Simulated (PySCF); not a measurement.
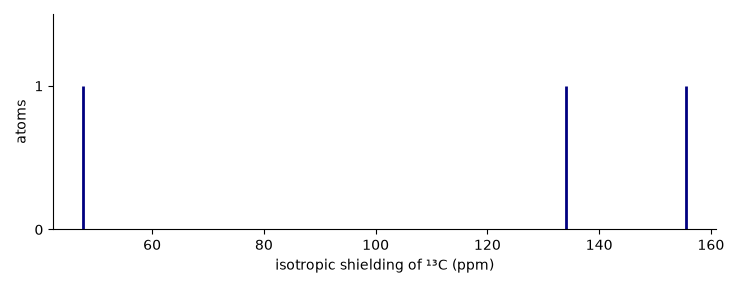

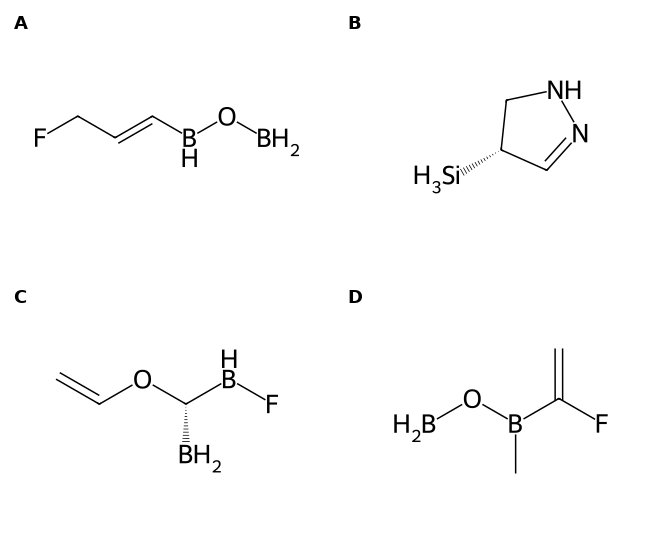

The sticks are computed shieldings of one of the molecules, for one fixed geometry (GFN2-xTB) with near-equal lines merged to their mean. Low shielding means a high chemical shift. Method: GIAO PBE0/pcSseg-1 NMR shielding, non-relativistic, gas phase (PySCF 2.14.0).

**Match the spectrum to a structure.**

B, `[SiH3][C@H]1C=NNC1`. Its 3 C atoms give lines at 47.7, 134.1, 155.5 ppm.

The geometry is semi-empirical. Around B, Si such bond lengths and angles can be off by a tenth of an ångström or more and by several degrees, and values that hang on the shape move with them.

Timing: 4 timed runs behind this (PBE0/pcSseg-1 NMR shielding; inputs of 14 atoms) took 26 to 36 s of wall time each, on one thread of Arm Neoverse N1. The hosts were shared with other jobs.
